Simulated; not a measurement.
**ClH2O3Ta (SMILES [O]=[Ta]([OH])([OH])[Cl]): density, localisation and related maps**

```xyz
7

O    -1.0988   -1.8485    0.1563
Ta   -0.3987   -0.2861    0.0994
O     1.0944   -0.3214    1.2698
O     0.0876    0.0214   -1.7088
Cl   -1.9250    1.3049    0.7984
H     1.7680    0.3205    1.4944
H     0.5336    0.7410   -2.1553
```

Geometry: PBE0-D4/def2-TZVP; core potentials replace the inner electrons of Ta.

Theory: RKS PBE0-D4/def2-TZVPP.

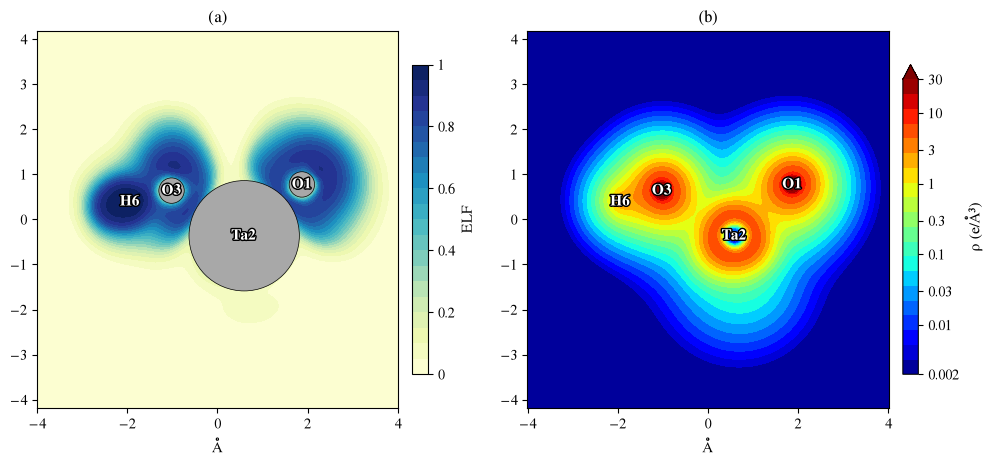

Figure 1. (a) electron localisation function; (b) electron density on the plane of atoms O1, Ta2 and O3. Grey discs cover the atomic cores in the ELF map.

> Describe what can be read from this map.

- Atoms in the plane: O, Ta and H.
- Ta–O (1.71 Å): the density is about 1.8 e/Å³ at the midpoint; the ELF peaks at about 0.80 in the valence shell of O, 0.5 Å from its nucleus, and drops to about 0.40 between the two atoms.
- O–H (0.96 Å): ρ at the midpoint is about 3.8 e/Å³; the ELF climbs to about 1 towards the hydrogen, as it does in any bond to H: an ordinary covalent bond to hydrogen.
- Ta–O (1.90 Å): ρ is about 1 e/Å³ halfway; the ELF peaks at about 0.85 in the valence shell of O, 0.5 Å from its nucleus, and drops to about 0.25 between the two atoms.

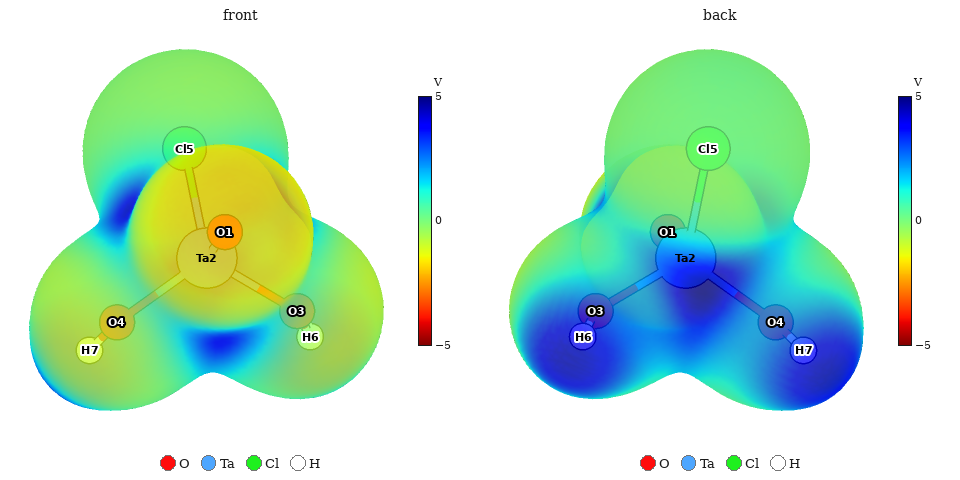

Figure 2. The molecular electrostatic potential painted on the density surface at 0.004 e/bohr³, seen from the front and from behind; the colour scale runs from red (negative) to blue (positive).

> Which sites attract a positive test charge, and which a negative one?

A positive charge is drawn to the negative regions and a negative charge to the positive ones. The most negative region (about −1.9 V) lies over O1, the most positive (about +4.4 V) over Ta2 and H7. O1 is a likely acceptor of a hydrogen bond.

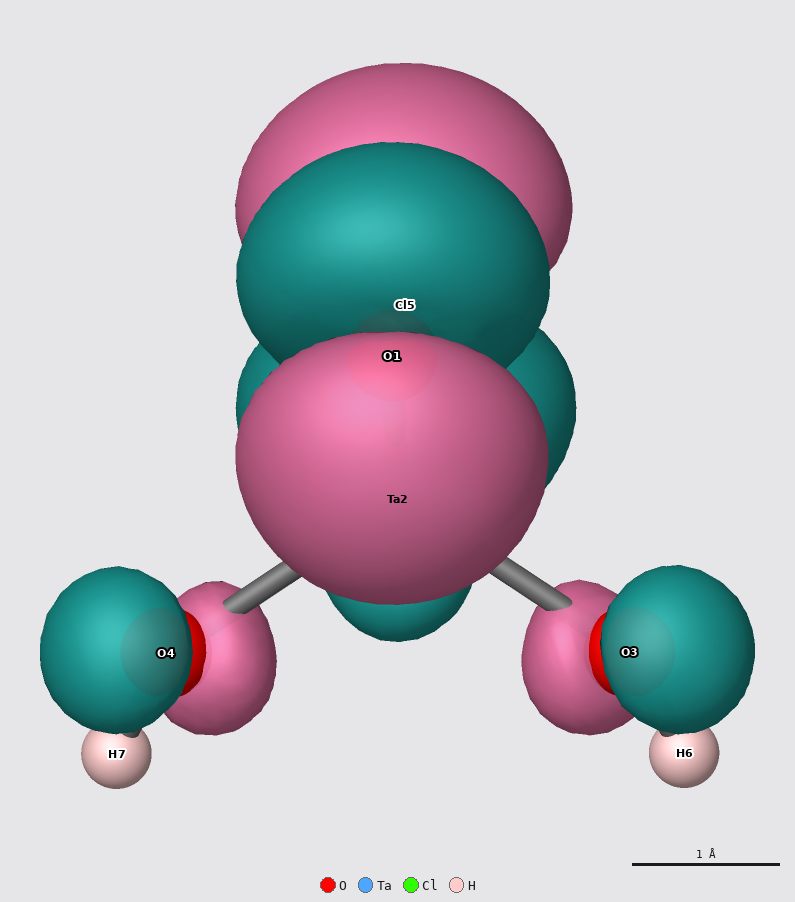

Figure 3. One frontier orbital at ±0.08 Å⁻³ᐟ² (teal and pink are the two phases), seen across its widest extent.

> Which orbital is it: HOMO or LUMO?

The HOMO, at −9.07 eV. It lies mainly on O1 (about 45 %), Cl5 (about 35 %) and Ta2 (about 10 %); largely a combination of lone pairs on O1 and Cl5.

A run of the PBE0-D4/def2-TZVPP single point behind this (7 atoms in its input) took 2.8 s of wall time on 4 threads of Arm Neoverse V1. Command: `dft run in.yaml --threads 4 --pin off --events-out ev --progress --plain --max-ram 10444MiB`. The host was shared, so the time is rough. The program was a development build.
